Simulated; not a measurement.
The input:

```
crystal:
  lattice:
    - [4.3067911036, 0.0, 0.0]
    - [0.0, 4.3067911036, 0.0]
    - [0.0, 0.0, 24.1360835835]
  atoms:
    - { symbol: Ac, position: [0.0, 0.0, 0.3173016686] }
    - { symbol: S, position: [0.5, 0.5, 0.3066284222] }
    - { symbol: Ac, position: [0.5, 0.5, 0.4366943142] }
    - { symbol: S, position: [0.0, 0.0, 0.4377657124] }
    - { symbol: Ac, position: [0.0, 0.0, 0.5633056834] }
    - { symbol: S, position: [0.5, 0.5, 0.5622342901] }
    - { symbol: Ac, position: [0.5, 0.5, 0.6826983294] }
    - { symbol: S, position: [0.0, 0.0, 0.6933715796] }
basis:
  ecutwfc: 600
  ecutrho_ratio: 5
kpoints:
  mp_grid: { grid: [8, 8, 1] }
  band_path:
    path: [[0.5, 0, 0], [0, 0, 0], [0.5, 0.5, 0], [0.5, 0, 0]]
    npoints: 12
hamiltonian:
  xc: pbe
scf:
  occupations: { method: gaussian, width: 0.1 }
  n_extra_bands: 42
output:
  forces: true
  eigenvalues: true
  hubbard: { sites: [{ species: Ac, l: f }] }
  populations: true
  fatbands: true
  write_density: true
  write_potential: true
  elf: true
  volumetric_format: npy
efield:
  axis: 3
  dipole_correction: true
  ramp_width: 0.04
```

Launched with:
```bash
dft run input.yaml --threads 2 --pin off --max-ram 5632MiB --backend cpu --events-out ev --progress --plain --runs-dir out
```

What will the band structure look like? The path is X–Γ–M–X.

A metal: 4 bands cross the Fermi level along this path. Bands cross the Fermi level on every line of the path. At M the nearest levels lie 0.38 eV below and 1.34 eV above the Fermi level.

Spin-orbit coupling is left out, which matters for Ac.

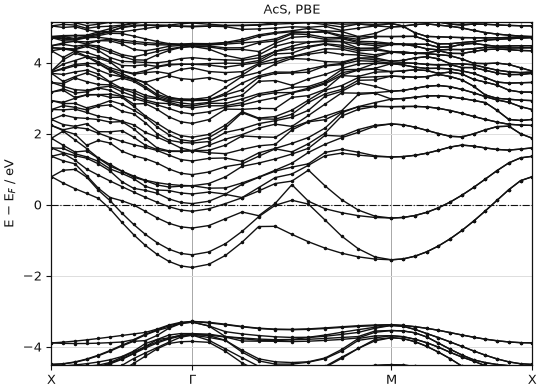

Band structure. Energies are counted from the Fermi level.

The PBE single point behind this (8 atoms in its input) needed 10 min (wall time) on 2 threads of Arm Neoverse N1, with a peak memory of 2.8 GiB. The host was shared, so the time is rough. The program was a development build.
